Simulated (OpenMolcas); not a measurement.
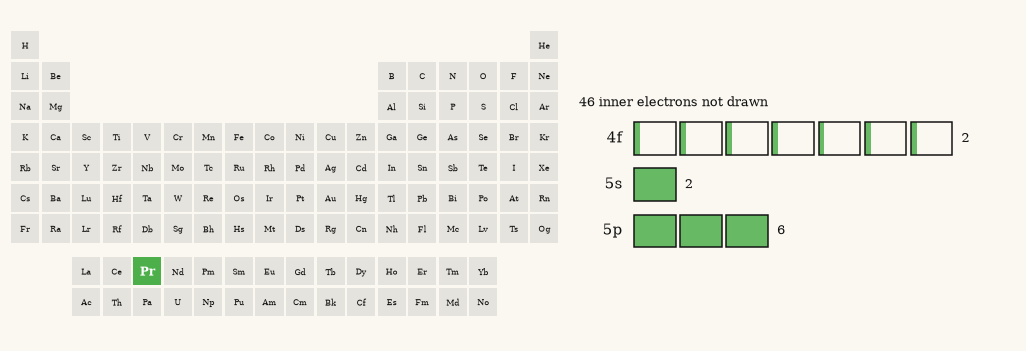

Left, the place of praseodymium in the periodic table; right, the outer shells of the leading configuration of the lowest level: a box for each of the 2l + 1 orbitals, shaded by the share of the shell that is filled, with the electron count at the right.

Run report: Pr³⁺ complex, multiconfigurational calculation (part 1 of 2)

System: Pr³⁺ with 2 ligands (Cl; linear, 2.59 Å), with no charges around it.
Method: state-averaged CASSCF, active space 2 electrons in the shell 4f, basis ANO-RCC-VDZP on the metal and ANO-RCC-VDZP on the ligands, DKH2 scalar Hamiltonian, spin-orbit coupling by RASSI with atomic mean-field integrals (OpenMolcas).

## The input
```
&GATEWAY
Coord
3

Pr 0.0 0.0 0.0
Cl 0.000000 0.000000 2.590000
Cl 0.000000 0.000000 -2.590000
Basis=Pr.ANO-RCC-VDZP,Cl.ANO-RCC-VDZP
Group=XYZ
NoMove
AngMom=0.0 0.0 0.0
AMFI
RICD
&SEWARD
&RASSCF
FileOrb=start.orb
Symmetry=1
Spin=3
nActEl=2 0 0
Inactive=24 21
Ras2=0 7
CIRoot=21 21 1
SDav=21
CIMx=300
Iter=150 100
PrWF=0.3
OrbListing=Nothing
MaxOrb=0
LevShft=1.0
>>> COPY $Project.JobIph JOB001
&RASSCF
FileOrb=start.orb
Symmetry=1
Spin=1
nActEl=2 0 0
Inactive=24 21
Ras2=0 7
CIRoot=28 28 1
SDav=28
CIMx=300
Iter=150 100
PrWF=0.3
OrbListing=Nothing
MaxOrb=0
CIOnly
LevShft=1.0
>>> COPY $Project.JobIph JOB002
&RASSI
NrOfJobIphs=2 21 27
1 2 3 4 5 6 7 8 9 10 11 12 13 14 15 16 17 18 19 20 21
1 2 3 4 5 6 7 8 9 10 11 12 13 14 15 16 17 18 19 20 21 22 23 24 25 26 27
IphNames
JOB001
JOB002
EJob
SpinOrbit
DIPRint=1.0
SOCoupling=1000.0
Subsets=2
Property=9
'ANGMOM' 1 'ANGMOM' 2 'ANGMOM' 3 'MLTPL  1' 1 'MLTPL  1' 2 'MLTPL  1' 3
'AMFI' 1 'AMFI' 2 'AMFI' 3
SOProperty=3
'ANGMOM' 1 'ANGMOM' 2 'ANGMOM' 3
```

The file start.orb holds starting orbitals from an earlier step. A driver script formed the levels outside the program, from RASSI's spin-orbit matrix and the active-space energies, averaged over the components of each term or state.

Run as:
```bash
OMP_NUM_THREADS=1 MOLCAS_MEM=2457 MOLCAS_PROJECT=a pymolcas a.inp > a.log  # once for each step of the input, in one work folder
```

## The program's output (extracts)
```
--- SEWARD ---
Basis set label: PR.ANO-RCC...7S6P4D2F1G.

      Electronic valence basis set:
      ------------------
      Associated Effective Charge  59.000000 au
      Associated Actual Charge     59.000000 au
      Nuclear Model: Point charge

      Shell  nPrim  nBasis  Cartesian Spherical Contaminant
         s      25       7        X
         p      22       6        X
         d      15       4                 X
         f      11       2                 X
         g       4       1                 X
                  Relativistic Douglas-Kroll-Hess integrals:
                    - DKH order of Hamiltonian: 2
                    - DKH order of Properties : 0
                  Atomic mean-field integrals
--- RASSCF ---
Wave function specifications:
      -----------------------------

      Number of closed shell electrons          90
      Number of electrons in active shells       2
      Max number of holes in RAS1 space          0
      Max nr of electrons in RAS3 space          0
      Number of inactive orbitals               45
      Number of active orbitals                  7
      Number of secondary orbitals              52
      Spin quantum number                      1.0
      State symmetry                             1
Orbital specifications:
      -----------------------

      Symmetry species                           1   2
                                                ag  au
      Frozen orbitals                            0   0
      Inactive orbitals                         24  21
      Active orbitals                            0   7
      RAS1 orbitals                              0   0
      RAS2 orbitals                              0   7
      RAS3 orbitals                              0   0
      Secondary orbitals                        30  22
      Deleted orbitals                           0   0
      Number of basis functions                 54  50
      Number of CSFs                            21
      Number of root(s) required                21
      Iter CI   SX   CI       RASSCF       Energy    max ROT     max BLB   max BLB  Level Ln srch  Step   QN
          iter iter root      energy       change     param      element    value   shift minimum  type update
 Nr of preliminary CI iterations:   1
      Total energies have been shifted. Add               -10000.00 au
        1   1    9    0  -151.22119872    0.00E+00  -8.14E-02   24  27 1  2.45E-01*  0.89   0.00    SX    NO
        2   1    9    0  -151.46749745   -2.46E-01*  5.47E-02   24  27 1  1.69E-01*  0.93   0.00    SX    NO
        3   1    9    0  -151.52747508   -6.00E-02*  3.52E-02   24  27 1  1.11E-01*  0.96   0.00    SX    NO
        4   1    9    0  -151.54943383   -2.20E-02* -2.30E-02   24  27 1  7.36E-02*  0.98   0.00    SX    NO
        5   1    8    0  -151.55918611   -9.75E-03* -3.05E-02   24  27 1  4.93E-02*  0.99   2.50    LS   YES
        6   1    8    0  -151.56630585   -7.12E-03* -1.42E-02   20  28 1 -1.86E-02*  1.01   1.49    LS   YES
        7   1    8    0  -151.56720477   -8.99E-04*  4.91E-03   24  45 1  1.92E-02*  1.01   1.06    QN   YES
        8   1    8    0  -151.56820449   -1.00E-03* -5.42E-03   24  39 1 -1.29E-02*  1.01   2.14    LS   YES
        9   1    8    0  -151.56859919   -3.95E-04* -3.56E-03   24  39 1 -8.79E-03*  1.01   1.03    QN   YES
       10   1    8    0  -151.56874777   -1.49E-04*  4.30E-03   24  39 1 -6.43E-03*  1.01   2.23    LS   YES
       11   1    8    0  -151.56881189   -6.41E-05* -2.02E-03   24  39 1 -3.57E-03*  1.01   1.01    QN   YES
       12   1    7    0  -151.56885140   -3.95E-05* -1.22E-03   24  39 1 -2.33E-03*  1.01   1.61    LS   YES
       13   1    7    0  -151.56885797   -6.57E-06*  9.40E-04   15  42 2  1.75E-03*  1.01   1.00    QN   YES
       14   1    7    0  -151.56886670   -8.73E-06* -8.45E-04   24  39 1 -8.67E-04*  1.01   1.90    LS   YES
       15   1    6    0  -151.56886923   -2.53E-06* -1.97E-04    9  41 2 -7.02E-04*  1.01   1.00    QN   YES
       16   1    6    0  -151.56886999   -7.60E-07* -1.42E-04   24  45 1 -2.95E-04*  1.01   1.72    LS   YES
       17   1    6    0  -151.56887015   -1.62E-07* -8.40E-05    9  41 2  2.09E-04*  1.01   1.00    QN   YES
       18   1    5    0  -151.56887028   -1.36E-07* -6.27E-05    9  41 2  1.09E-04*  1.01   1.75    LS   YES
       19   1    5    0  -151.56887032   -3.05E-08*  3.52E-05   21  38 2 -7.02E-05   1.01   1.00    QN   YES
       20   1    5    0  -151.56887033   -1.97E-08*  3.54E-05   21  38 2 -3.52E-05   1.01   1.79    QN   YES
       21   1    4    0  -151.56887034   -8.03E-09   1.10E-05   24  27 1  2.06E-05   1.01   1.16    QN   YES
      Convergence after 21 iterations
       22   1    4    0  -151.56887034   -9.64E-10   1.10E-05   24  27 1  1.34E-05   1.01   1.16    QN   YES
      Natural orbitals and occupation numbers for root  1
      sym 2:   0.500000   0.500000  -0.000000  -0.000000  -0.000000   0.500000   0.500000
      Natural orbitals and occupation numbers for root  2
      sym 2:   0.500000   0.500000  -0.000000  -0.000000  -0.000000   0.500000   0.500000
      Natural orbitals and occupation numbers for root  3
      sym 2:   0.500000  -0.000000   0.500000  -0.000000   0.500000  -0.000000   0.500000
::    RASSCF root number  1 Total energy: -10151.60261709
::    RASSCF root number  2 Total energy: -10151.60261709
::    RASSCF root number  3 Total energy: -10151.59791614
::    RASSCF root number  4 Total energy: -10151.59791614
::    RASSCF root number  5 Total energy: -10151.59474182
::    RASSCF root number  6 Total energy: -10151.59423255
::    RASSCF root number  7 Total energy: -10151.59423255
::    RASSCF root number  8 Total energy: -10151.59353837
::    RASSCF root number  9 Total energy: -10151.59353837
::    RASSCF root number 10 Total energy: -10151.59312085
::    RASSCF root number 11 Total energy: -10151.59312085
::    RASSCF root number 12 Total energy: -10151.57015364
::    RASSCF root number 13 Total energy: -10151.56866667
::    RASSCF root number 14 Total energy: -10151.56866667
::    RASSCF root number 15 Total energy: -10151.56825021
::    RASSCF root number 16 Total energy: -10151.56825021
::    RASSCF root number 17 Total energy: -10151.56718363
::    RASSCF root number 18 Total energy: -10151.56718363
::    RASSCF root number 19 Total energy: -10151.47740195
::    RASSCF root number 20 Total energy: -10151.46646440
::    RASSCF root number 21 Total energy: -10151.46646440
--- RASSCF ---
Wave function specifications:
      -----------------------------

      Number of closed shell electrons          90
      Number of electrons in active shells       2
      Max number of holes in RAS1 space          0
      Max nr of electrons in RAS3 space          0
      Number of inactive orbitals               45
      Number of active orbitals                  7
      Number of secondary orbitals              52
      Spin quantum number                      0.0
      State symmetry                             1
Orbital specifications:
      -----------------------

      Symmetry species                           1   2
                                                ag  au
      Frozen orbitals                            0   0
      Inactive orbitals                         24  21
      Active orbitals                            0   7
      RAS1 orbitals                              0   0
      RAS2 orbitals                              0   7
      RAS3 orbitals                              0   0
      Secondary orbitals                        30  22
      Deleted orbitals                           0   0
      Number of basis functions                 54  50
      Number of CSFs                            28
      Number of root(s) required                28
      Iter CI   SX   CI       RASSCF       Energy    max ROT     max BLB   max BLB  Level Ln srch  Step   QN
          iter iter root      energy       change     param      element    value   shift minimum  type update
 Nr of preliminary CI iterations:   1
        1   1    0    0-10151.50581515    0.00E+00   0.00E+00   24  31 2 -4.95E-03*  0.00   0.00    SX    NO
      Natural orbitals and occupation numbers for root  1
      sym 2:   0.271809   0.456382   0.271809  -0.000000   0.271809   0.456382   0.271809
      Natural orbitals and occupation numbers for root  2
      sym 2:   0.271809   0.456382   0.271809  -0.000000   0.271809   0.456382   0.271809
      Natural orbitals and occupation numbers for root  3
      sym 2:   0.179565   0.785379   0.785379   0.035056   0.179565   0.035056  -0.000000
::    RASSCF root number  1 Total energy: -10151.56863326
::    RASSCF root number  2 Total energy: -10151.56863326
::    RASSCF root number  3 Total energy: -10151.56519976
::    RASSCF root number  4 Total energy: -10151.56519976
::    RASSCF root number  5 Total energy: -10151.56492693
::    RASSCF root number  6 Total energy: -10151.56492693
::    RASSCF root number  7 Total energy: -10151.56459207
::    RASSCF root number  8 Total energy: -10151.56400514
::    RASSCF root number  9 Total energy: -10151.56400514
::    RASSCF root number 10 Total energy: -10151.50310708
::    RASSCF root number 11 Total energy: -10151.50310708
::    RASSCF root number 12 Total energy: -10151.50152338
::    RASSCF root number 13 Total energy: -10151.49835890
::    RASSCF root number 14 Total energy: -10151.49835890
::    RASSCF root number 15 Total energy: -10151.49158389
::    RASSCF root number 16 Total energy: -10151.49158389
::    RASSCF root number 17 Total energy: -10151.48787486
::    RASSCF root number 18 Total energy: -10151.48787486
::    RASSCF root number 19 Total energy: -10151.48375243
::    RASSCF root number 20 Total energy: -10151.48375243
::    RASSCF root number 21 Total energy: -10151.47943428
::    RASSCF root number 22 Total energy: -10151.47943428
::    RASSCF root number 23 Total energy: -10151.47545127
::    RASSCF root number 24 Total energy: -10151.47545127
::    RASSCF root number 25 Total energy: -10151.47240464
::    RASSCF root number 26 Total energy: -10151.47240464
::    RASSCF root number 27 Total energy: -10151.47108986
::    RASSCF root number 28 Total energy: -10151.31615395
```

(Continued in part 2.) Outcome of the run: converged.

Cost: the OpenMolcas run behind this (3 atoms in its input) took 14 s on one thread of Arm Neoverse V2. The host was shared with other jobs.
